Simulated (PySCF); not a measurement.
C3H11NOSi2

Input

```
{"job": {"kind": "nmr", "xc": "PBE0", "basis": "pcSseg-1"}, "charge": 0, "multiplicity": 1}
O      2.494874    -1.234733    -0.059418
C      1.951694     0.004009     0.326546
C      0.588565     0.120118    -0.325375
C     -0.222150     1.349208     0.117957
Si    -2.041820     1.035581    -0.297849
N     -2.048104    -0.702057    -0.183448
Si    -0.466855    -1.436800    -0.026097
H      3.309066    -1.388465     0.428252
H      2.604183     0.849097     0.024337
H      1.829264     0.068982     1.427660
H      0.739326     0.158521    -1.420007
H      0.163137     2.284254    -0.321806
H     -0.156226     1.466731     1.214978
H     -2.976347     1.690760     0.673180
H     -2.410590     1.546014    -1.660103
H     -2.901371    -1.247966    -0.218047
H     -0.227831    -2.012644     1.338680
H     -0.260598    -2.526837    -1.026204
```

Launched as:

```sh
OMP_NUM_THREADS=1 python probes_run.py task.json out
```

Geometry: PBE0-D3(BJ)/def2-SVP.

Level of theory: PBE0/pcSseg-1, SCF density, gas phase, non-relativistic in PySCF 2.14.0.

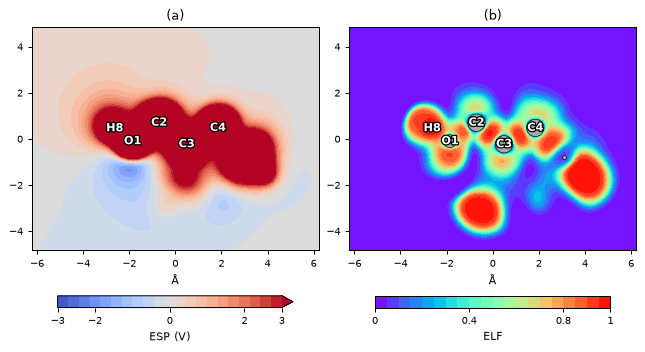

Figure 1. (a) molecular electrostatic potential; (b) ELF on the plane of atoms O1, C2 and C3. Grey discs cover the atomic cores in the ELF map.

Q: Describe what can be read from this map.

A:
- The section cuts through O, C and H sites.
- C–O (1.41 Å): the ELF peaks at about 0.90 between the atoms, as expected for a polar covalent bond.
- C–C (1.52 Å): the ELF peaks at about 0.95 between the atoms; a shared electron pair.
- O–H (0.96 Å): the ELF climbs to about 1 towards the hydrogen, as it does in any bond to H: a covalent bond by its length.
- The ELF also peaks beside O1, away from the bonds: lone-pair regions.
- In this plane, outside the dense part of the molecule, the potential is most negative (−1.9 V) near O1.

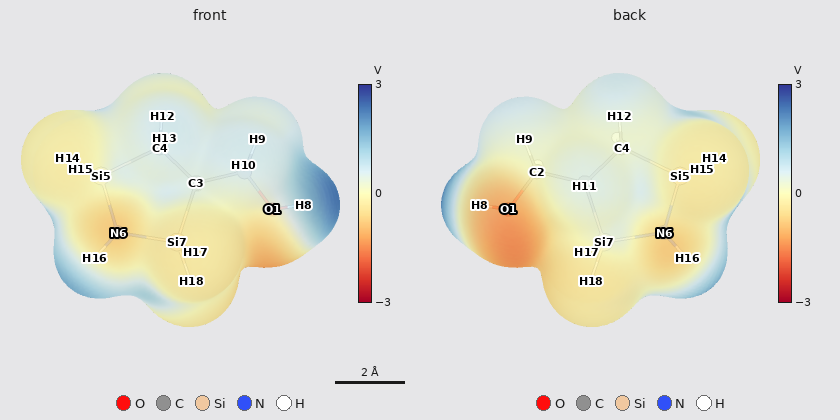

Figure 2. The electrostatic potential painted on the density surface at 0.002 e/bohr³, seen from the front and from behind; the colour scale runs from red (negative) to blue (positive).

Q: Describe the electrostatic potential map.

A: The most negative region (about −1.5 V) lies over O1, the most positive (about +2.3 V) over H8. O1 is a likely acceptor of a hydrogen bond.

Run time: the PBE0/pcSseg-1 NMR shielding run behind this (18 atoms in its input) took 45 s (wall time) on one thread of Arm Neoverse V1, with a peak memory of 0.95 GiB. The host was shared, so the time is rough.
